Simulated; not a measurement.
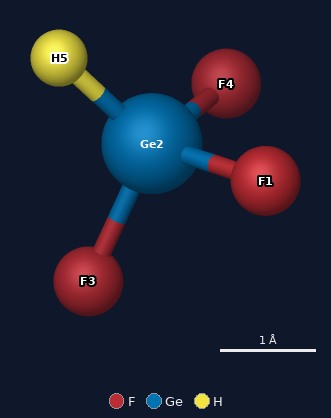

Fig. 1: The structure (ball-and-stick view, seen at a tilt; atoms are numbered from 1 in the order of the input). Sticks mark near contacts. Bond lengths as drawn: F–Ge 1.67 Å and Ge–H 1.44 Å.

## GeHF3: frequency calculation

- system: GeHF3, SMILES [F][GeH]([F])[F]
- method: HF/STO-3G, RHF

The geometry was optimised with HF/STO-3G. Figures and captions count atoms from 1; the log counts them from 0 in places.

**Input**
```yaml
crystal:
  periodic: [false, false, false]
  atoms:
    - {symbol: F, position_ang: [-0.237542, -0.717584, 1.448501]}
    - {symbol: Ge, position_ang: [0.106397, -0.007898, -0.025245]}
    - {symbol: F, position_ang: [-0.651332, 1.481919, -0.012375]}
    - {symbol: F, position_ang: [-0.685583, -0.922768, -1.178350]}
    - {symbol: H, position_ang: [1.517860, 0.092531, -0.273831]}
basis:
  gaussian:
    orbitals: STO-3G
hamiltonian:
  xc: hf
phonons:
  temperatures: {t_min: 298.15, t_max: 298.15, t_step: 1}
```

Hardware: 1 thread of Arm Neoverse V1, 24 GiB of memory available, shared host.

Run as:
```bash
dft run job.yaml --threads 1 --pin off --max-ram 3480MiB --events-out events.jsonl --progress --plain --runs-dir runs
```

**Output**
```
Functional definition: HF
  name "HF"
  exchange = exact_x
  correlation = 0
435 factors; integrals over basis functions are off by at most 6.6e-6 eV
mean field evaluation 1: about -63848.0387 eV, gradient 2.4e1 eV
mean field evaluation 2: about -63848.1009 eV, gradient 2.4e1 eV
mean field evaluation 4: about -63851.1352 eV, gradient 1.7e0 eV
mean field evaluation 8: about -63851.1547 eV, gradient 1.2e-4 eV
mean field -63851.15473201 eV, -2346.4866565342 hartree, gradient 1.8e-5 eV, S^2 0.000000; 0 other end points of the search recorded, 0 dependent functions left out
the calculation of the forces begins
reference -63851.15473201 eV, -2346.4866565342 hartree; 30, 30 occupied and 4, 4 virtual orbitals, 435 factors
these checks for a lower state are left out or cut short: stability, starts, cluster_reference, orbital_swaps, neighbouring_geometries, increment
435 factors; integrals over basis functions are off by at most 6.6e-6 eV
mean field evaluation 16: about -63851.1547 eV, gradient 1.4e-4 eV
mean field -63851.15472065 eV, -2346.4866561167 hartree, gradient 1.8e-6 eV, S^2 0.000000; 0 other end points of the search recorded, 0 dependent functions left out
[... from here on the field's lines of each further geometry are left out, up to the last ...]
the calculation of the forces begins
reference -63851.15469283 eV, -2346.4866550945 hartree; 30, 30 occupied and 4, 4 virtual orbitals, 435 factors
these checks for a lower state are left out or cut short: stability, starts, cluster_reference, orbital_swaps, neighbouring_geometries, increment
435 factors; integrals over basis functions are off by at most 6.6e-6 eV
mean field -63851.15469364 eV, -2346.4866551241 hartree, gradient 1.8e-6 eV, S^2 0.000000; 0 other end points of the search recorded, 0 dependent functions left out
the calculation of the forces begins
reference -63851.15469364 eV, -2346.4866551241 hartree; 30, 30 occupied and 4, 4 virtual orbitals, 435 factors
Total energy: -63851.15473201 eV, -2346.4866565342 hartree
Atom 0 at    -0.237542    -0.717584     1.448501 Å, force     0.000012    -0.000050     0.000103 eV/Å
Atom 1 at     0.106397    -0.007898    -0.025245 Å, force     0.000281     0.000038    -0.000022 eV/Å
Atom 2 at    -0.651332     1.481919    -0.012375 Å, force    -0.000018     0.000113    -0.000005 eV/Å
Atom 3 at    -0.685583    -0.922768    -1.178350 Å, force    -0.000038    -0.000085    -0.000117 eV/Å
Atom 4 at     1.517860     0.092531    -0.273831 Å, force    -0.000237    -0.000017     0.000042 eV/Å
Dipole moment:     0.324748     0.023106    -0.057195 e Å
Vibrations: 260.22 260.22 297.75 718.30 761.07 761.07 912.25 912.26 2455.27 cm⁻¹, zero-point energy 0.454923 eV
```

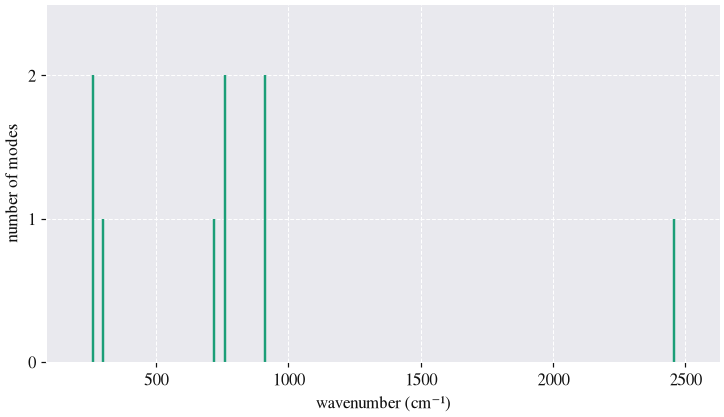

Fig. 2: Harmonic vibrational wavenumbers from the force constants; neighbouring modes closer than 10 cm⁻¹ are counted in one stick. 9 modes from 260 to 2455 cm⁻¹, none imaginary.

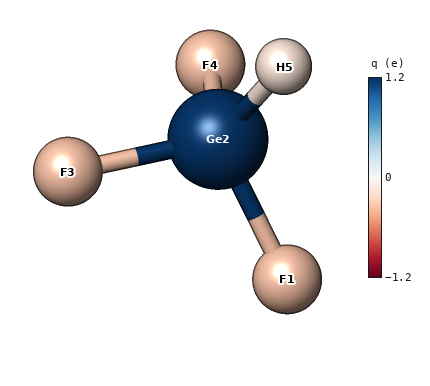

Fig. 3: Mulliken charges, as the colour of each atom (ball-and-stick view, seen at a tilt; atoms are numbered from 1 in the order of the input; Mulliken charges depend strongly on the basis). By element: F −0.34, Ge +1.17 and H −0.15 e.

**Results in brief**

| quantity | value |
| --- | --- |
| outcome | converged |
| total energy | −2346.486657 hartree |
| basis functions | 34 |
| largest force | 0.000 eV/Å |
| zero-point energy | 0.016718 hartree |
| dipole moment | 1.59 D |
| wavenumbers, lowest and highest | 260 and 2455 cm⁻¹ |
| wall time | 8.4 s |
| peak memory | 0.084 GiB |
